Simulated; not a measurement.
# Geometry relaxation, with input and output: CsFe₂As₂ (part 1 of 2)

System: CsFe₂As₂ (I4/mmm, 5 atoms in the cell).
Method: DFT PBE without spin polarisation, scalar-relativistic, plane waves, PAW, no spin polarisation.

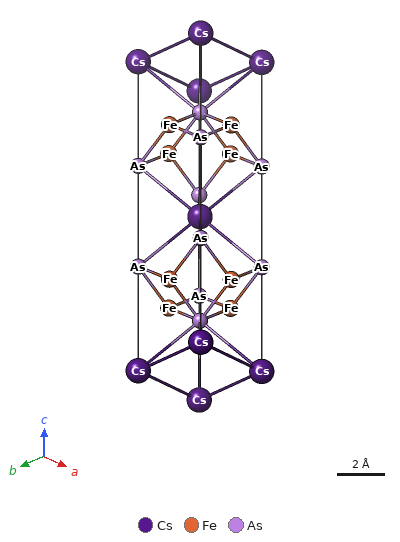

*The starting structure (ball-and-stick view of the cell 2 times as large as that of the calculation, set on its symmetry axes, seen at an oblique angle).*

**Input file**
```yaml
crystal:
  lattice:
    - [-1.8951521915, 1.8951521915, 7.586797241]
    - [1.8951521915, -1.8951521915, 7.586797241]
    - [1.8951521915, 1.8951521915, -7.586797241]
  atoms:
    - { symbol: Cs, position: [0.0, 0.0, 0.0] }
    - { symbol: Fe, position: [0.75, 0.25, 0.5] }
    - { symbol: Fe, position: [0.25, 0.75, 0.5] }
    - { symbol: As, position: [0.3370146955, 0.3370146955, 0.0] }
    - { symbol: As, position: [0.6629853045, 0.6629853045, 0.0] }
basis:
  ecutwfc: 420
  ecutrho_ratio: 4
kpoints:
  mp_grid: { grid: [14, 14, 14] }
hamiltonian:
  xc: pbe
scf:
  occupations: { method: gaussian, width: 0.05 }
output:
  forces: true
  stress: true
  eigenvalues: true
relax:
  f_tol: 0.01
  max_steps: 40
  cell: { stress_tol: 0.1, fix: [volume] }
```

Hardware: 1 thread of Intel Xeon (Sapphire Rapids), 64 GiB of memory available, shared host.

Command:
```bash
dft run input.yaml --threads 1 --pin off --max-ram 2560MiB --backend cpu --events-out ev --progress --plain --runs-dir out
```

**Output**
```
basis.fft_grid_basis auto: the FFT boxes are laid along the combinations [[1, 0, 1], [0, 1, 1], [0, 0, 1]] of the cell's own vectors, 3.790, 3.790 and 8.046 Å long. The dense box has 27×27×54 points. Along the cell's own vectors, as sized, it would have 54×54×54, 4.00 times as many. Of the 16 symmetry operations that the crystal satisfies within crystal.symmetry.tolerance (time reversal apart; of a slab, those that keep its plane) the dense box along the cell's own vectors carries 16, and the one as laid loses 12 of those. basis.fft_grid_basis: typed keeps the cell's own vectors: state it where this run's energies or levels are differenced outside the engine with another run's, or held beside a run that keeps those vectors.
Engine: dft, x86_64-unknown-linux-gnu
Pseudopotentials: kind: paw
Pseudopotential: Cs, paw, valence charge 9, recommended cutoff 420 eV (normal), Cs.paw
Pseudopotential: Fe, paw, valence charge 16, recommended cutoff 420 eV (normal), Fe.paw
Pseudopotential: As, paw, valence charge 15, recommended cutoff 420 eV (normal), As.paw
Functional definition: PBE
  parameter kappa = 0.804
  parameter beta = 0.06672455060314922
  exchange = pbe_x(kappa = kappa, mu = beta*pi^2/3)
  correlation = pbe_c(beta = beta)
Crystal: 5 atoms, lattice volume = 108.995 Å³
Basis set: ecut = 420 eV, 2125 PW (Γ), FFT grids on a1+a3, a2+a3, a3, exchange–correlation on 54×54×108 points (8 copies of the dense FFT grid, shifted against one another)
Bands: 43, of which v1, the nominal top of the filled ones, is band 36 counted from 1 (35 counted from 0)
Symmetry: 16 space group operations
Space group: I4/mmm (ITA 139), of the structure as read, at distance tolerance 4.8e-5 Å
k-points: 244 of 2744
Non-local potential: Cs, projectors of the file, l = 0: 3, l = 1: 2, l = 2: 2, l = 3: 2
Non-local potential: Fe, projectors of the file, l = 0: 3, l = 1: 2, l = 2: 3, l = 3: 1
Non-local potential: As, projectors of the file, l = 0: 2, l = 1: 2, l = 2: 3, l = 3: 1
PAW form: soft (Blöchl's): semilocal exchange-correlation on the pseudo side does not see the compensation charge
PAW one-centre angular grid: Cs, 194 points (default); XC on 64 Gauss nodes
PAW one-centre angular grid: Fe, 590 points (default); XC on 64 Gauss nodes
PAW one-centre angular grid: As, 590 points (default); XC on 64 Gauss nodes
Initial density: superposition of atomic densities (neutral atoms: chi_scale 0, normalization atom), corrected by the library's trained network
Initial wavefunctions: pseudopotential atomic-orbital guess
Functional: x = pbe(κ = 0.804, μ = 0.2195149727645171), c = pbe(β = 0.06672455060314922)
SCF iter   1: F=—  HF=-24345.291802 eV  |F-HF|=—  |Δ(HF+E_count)|=         —  Δρ=1.06e-2  dr2=1.57e-1  ethr=1.77e-3  ⟨swp⟩=6.6  Hψ=39496  notcnv=0  defer=2
preconditioner: auto → LDOS  [metal: Δε(μ)=0.008 eV  Ē_g=7.063 eV  σ=0.050 eV  W_gap=0.09  n_scr=34 (ndim 8)  ℏωp=20.4 eV  f_vac=0.020  D(μ)=5.76/eV (n_scr^D=50)  β→1.0]
SCF iter   2: F=—  HF=-24345.300853 eV  |F-HF|=—  |Δ(HF+E_count)|=   9.05e-3  Δρ=1.44e-2  dr2=2.53e-1  ethr=2.21e-4  ⟨swp⟩=2.8  Hψ=15812  notcnv=0  defer=591
SCF iter   3: F=—  HF=-24345.279463 eV  |F-HF|=—  |Δ(HF+E_count)|=   2.14e-2  Δρ=1.91e-3  dr2=4.22e-3  ethr=2.21e-4  ⟨swp⟩=2.0  Hψ=12603  notcnv=0  defer=591
SCF iter   4: F=—  HF=-24345.279380 eV  |F-HF|=—  |Δ(HF+E_count)|=   8.32e-5  Δρ=1.23e-3  dr2=9.45e-4  ethr=5.94e-6  ⟨swp⟩=2.0  Hψ=11373  notcnv=0  defer=591
SCF iter   5: F=—  HF=-24345.279189 eV  |F-HF|=—  |Δ(HF+E_count)|=   1.91e-4  Δρ=2.38e-4  dr2=6.11e-5  ethr=1.33e-6  ⟨swp⟩=2.0  Hψ=12666  notcnv=0  defer=591
SCF iter   6: F=—  HF=-24345.279192 eV  |F-HF|=—  |Δ(HF+E_count)|=   3.31e-6  Δρ=3.79e-5  dr2=1.42e-6  ethr=8.61e-8  ⟨swp⟩=1.7  Hψ=10697  notcnv=0  defer=591
SCF iter   7: F=—  HF=-24345.279193 eV  |F-HF|=—  |Δ(HF+E_count)|=   8.78e-7  Δρ=1.32e-5  dr2=2.00e-7  ethr=2.00e-9  ⟨swp⟩=2.0  Hψ=13709  notcnv=0  defer=591
SCF iter   8: F=-24345.279193 eV  HF=-24345.279193 eV  |F-HF|=1.41e-8  |Δ(HF+E_count)|=   1.56e-8  Δρ=4.92e-6  dr2=2.01e-8  ethr=1.41e-10  ⟨swp⟩=8.9  Hψ=42181  notcnv=0
SCF 1 converged in 8 iterations: F = -24345.279193 eV  dr2 = 2.01e-8
  greatest PAW one-centre occupation: 1.000 electrons in one spin orbital (limit 2), on the Fe atom at site 2 (counted from 0), in its partial waves of l = 1
relax step   1: F+E_penalty+E_count = -24345.27919301 eV  Δ(F+E_penalty+E_count) = +0.000e0 eV  max|allowed force component| = 2.507e-1 eV/Å  Δτ_max = 0.0000 Å  P = +1.669 GPa  Ω = 108.995 Å³  fix = [volume]  reactions: volume +1.669 GPa  (8 SCF iters, dr2 threshold 1.00e-7 eV, accepted)
Basis set: ecut = 420 eV, 2109 PW (Γ), FFT grids on a1+a3, a2+a3, a3, exchange–correlation on 54×54×108 points (8 copies of the dense FFT grid, shifted against one another)
Initial density: handed on by an earlier stage of this run
Initial wavefunctions: those handed on with the density
iter 1 solved again at ethr=7.97e-7 eV; its pass at ethr=3.10e-3 eV (dr2=5.66e-4 eV) is discarded
SCF iter   1: F=—  HF=-24345.283796 eV  |F-HF|=—  |Δ(HF+E_count)|=         —  Δρ=9.27e-4  dr2=5.69e-4  ethr=7.97e-7  ⟨swp⟩=2.2  Hψ=45930  notcnv=0
preconditioner: auto → LDOS  [metal: Δε(μ)=0.013 eV  Ē_g=7.055 eV  σ=0.050 eV  W_gap=0.15  n_scr=34 (ndim 8)  ℏωp=20.4 eV  f_vac=0.014  D(μ)=5.94/eV (n_scr^D=50)  β→1.0]
SCF iter   2: F=—  HF=-24345.283789 eV  |F-HF|=—  |Δ(HF+E_count)|=   7.59e-6  Δρ=7.78e-4  dr2=5.07e-4  ethr=7.97e-7  ⟨swp⟩=2.0  Hψ=17190  notcnv=0
SCF iter   3: F=—  HF=-24345.283701 eV  |F-HF|=—  |Δ(HF+E_count)|=   8.75e-5  Δρ=3.97e-4  dr2=1.32e-4  ethr=7.14e-7  ⟨swp⟩=2.3  Hψ=16423  notcnv=0
SCF iter   4: F=—  HF=-24345.283688 eV  |F-HF|=—  |Δ(HF+E_count)|=   1.31e-5  Δρ=1.16e-4  dr2=1.08e-5  ethr=1.86e-7  ⟨swp⟩=2.0  Hψ=11164  notcnv=0
SCF iter   5: F=-24345.283686 eV  HF=-24345.283686 eV  |F-HF|=3.88e-7  |Δ(HF+E_count)|=   1.94e-6  Δρ=2.21e-5  dr2=4.92e-7  ethr=7.04e-10  ⟨swp⟩=3.1  Hψ=42185  notcnv=0
SCF 2 converged in 5 iterations: F = -24345.283686 eV  dr2 = 4.92e-7
relax step   2: F+E_penalty+E_count = -24345.28368559 eV  Δ(F+E_penalty+E_count) = -4.493e-3 eV  max|allowed force component| = 9.470e-2 eV/Å  Δτ_max = 0.0125 Å  P = +1.174 GPa  Ω = 108.995 Å³  fix = [volume]  reactions: volume +1.174 GPa  (5 SCF iters, dr2 threshold 5.00e-7 eV, accepted)
iter 1 solved again at ethr=5.55e-7 eV; its pass at ethr=3.10e-3 eV (dr2=3.94e-4 eV) is discarded
SCF iter   1: F=—  HF=-24345.284462 eV  |F-HF|=—  |Δ(HF+E_count)|=         —  Δρ=6.91e-4  dr2=4.04e-4  ethr=5.55e-7  ⟨swp⟩=2.0  Hψ=38990  notcnv=0
preconditioner: auto → LDOS  [metal: Δε(μ)=0.012 eV  Ē_g=7.044 eV  σ=0.050 eV  W_gap=0.14  n_scr=34 (ndim 8)  ℏωp=20.4 eV  f_vac=0.013  D(μ)=5.98/eV (n_scr^D=50)  β→1.0]
SCF iter   2: F=—  HF=-24345.284462 eV  |F-HF|=—  |Δ(HF+E_count)|=   9.98e-8  Δρ=6.31e-4  dr2=3.45e-4  ethr=5.55e-7  ⟨swp⟩=2.3  Hψ=16332  notcnv=0
SCF iter   3: F=—  HF=-24345.284425 eV  |F-HF|=—  |Δ(HF+E_count)|=   3.74e-5  Δρ=2.67e-4  dr2=6.09e-5  ethr=4.86e-7  ⟨swp⟩=2.0  Hψ=13238  notcnv=0
SCF iter   4: F=—  HF=-24345.284418 eV  |F-HF|=—  |Δ(HF+E_count)|=   6.65e-6  Δρ=5.96e-5  dr2=2.97e-6  ethr=8.57e-8  ⟨swp⟩=2.0  Hψ=11691  notcnv=0
SCF iter   5: F=-24345.284418 eV  HF=-24345.284418 eV  |F-HF|=1.50e-7  |Δ(HF+E_count)|=   3.34e-7  Δρ=1.11e-5  dr2=1.73e-7  ethr=7.04e-10  ⟨swp⟩=3.0  Hψ=40582  notcnv=0
SCF 3 converged in 5 iterations: F = -24345.284418 eV  dr2 = 1.73e-7
relax step   3: F+E_penalty+E_count = -24345.28441760 eV  Δ(F+E_penalty+E_count) = -7.320e-4 eV  max|allowed force component| = 9.036e-3 eV/Å  Δτ_max = 0.0072 Å  P = +0.906 GPa  Ω = 108.995 Å³  fix = [volume]  reactions: volume +0.906 GPa  (5 SCF iters, dr2 threshold 5.00e-7 eV, accepted)
Initial wavefunctions: pseudopotential atomic-orbital guess (no wavefunctions were taken with the density)
iter 1 solved again at ethr=2.41e-7 eV; its pass at ethr=3.10e-3 eV (dr2=1.71e-4 eV) is discarded
SCF iter   1: F=—  HF=-24345.284421 eV  |F-HF|=—  |Δ(HF+E_count)|=         —  Δρ=1.03e-5  dr2=1.56e-7  ethr=2.41e-7  ⟨swp⟩=3.0  Hψ=63922  notcnv=0
preconditioner: auto → LDOS  [metal: Δε(μ)=0.013 eV  Ē_g=7.044 eV  σ=0.050 eV  W_gap=0.14  n_scr=34 (ndim 8)  ℏωp=20.4 eV  f_vac=0.013  D(μ)=5.96/eV (n_scr^D=50)  β→1.0]
SCF iter   2: F=—  HF=-24345.284420 eV  |F-HF|=—  |Δ(HF+E_count)|=   8.23e-7  Δρ=1.35e-5  dr2=1.94e-7  ethr=2.20e-10  ⟨swp⟩=2.1  Hψ=19152  notcnv=0
SCF iter   3: F=—  HF=-24345.284420 eV  |F-HF|=—  |Δ(HF+E_count)|=   1.50e-8  Δρ=3.97e-6  dr2=1.33e-8  ethr=2.20e-10  ⟨swp⟩=2.0  Hψ=12259  notcnv=0
SCF iter   4: F=—  HF=-24345.284420 eV  |F-HF|=—  |Δ(HF+E_count)|=   1.30e-9  Δρ=3.55e-7  dr2=4.14e-10  ethr=1.87e-11  ⟨swp⟩=2.0  Hψ=13224  notcnv=0
SCF iter   5: F=-24345.284420 eV  HF=-24345.284420 eV  |F-HF|=1.46e-11  |Δ(HF+E_count)|=  9.09e-11  Δρ=1.06e-7  dr2=1.21e-11  ethr=1.00e-12  ⟨swp⟩=4.7  Hψ=38699  notcnv=0
SCF 4 converged in 5 iterations: F = -24345.284420 eV  dr2 = 1.21e-11
relax step   4: F+E_penalty+E_count = -24345.28441982 eV  Δ(F+E_penalty+E_count) = -2.223e-6 eV  max|allowed force component| = 9.014e-3 eV/Å  Δτ_max = 0.0000 Å  P = +0.906 GPa  Ω = 108.995 Å³  fix = [volume]  reactions: volume +0.906 GPa  stress off target by 7.07e-2 GPa on what of the cell is left free  SCF on the basis re-selected at this cell (its energy is not comparable with the rows above)  (5 SCF iters)
```

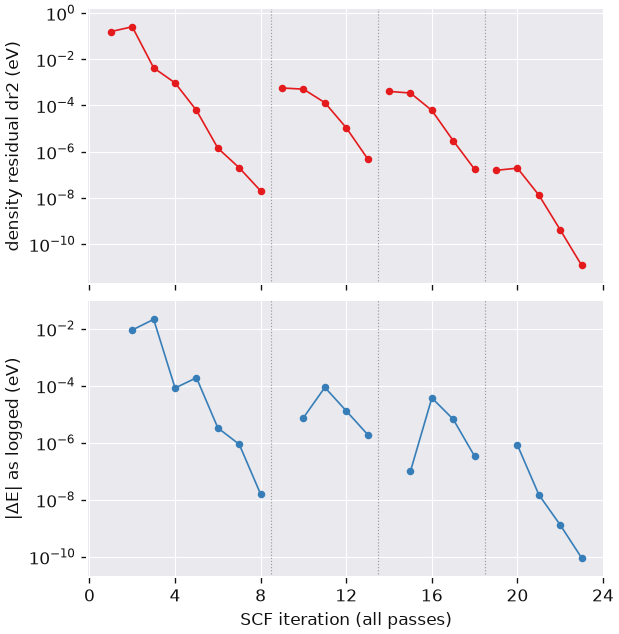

*Convergence of the self-consistent field: density residual dr2 and size of the energy change against the SCF iteration. The dotted lines part the SCF passes of the relaxation: geometry steps, rejected trials and re-solves on a re-selected basis.*

The passes take 8, 5, 5 and 5 iterations.

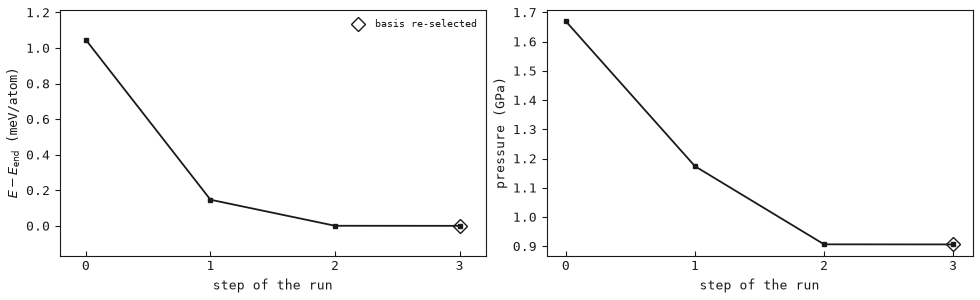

*Progress of the relaxation, step by step (the first geometry is step 0 here and step 1 in the log).*

Cost: the run behind this (5 atoms in its input) took 2.7 min of wall time on one thread of Intel Xeon Platinum 8488C (Sapphire Rapids). The machine was shared, so the time is rough. The program was a development build.
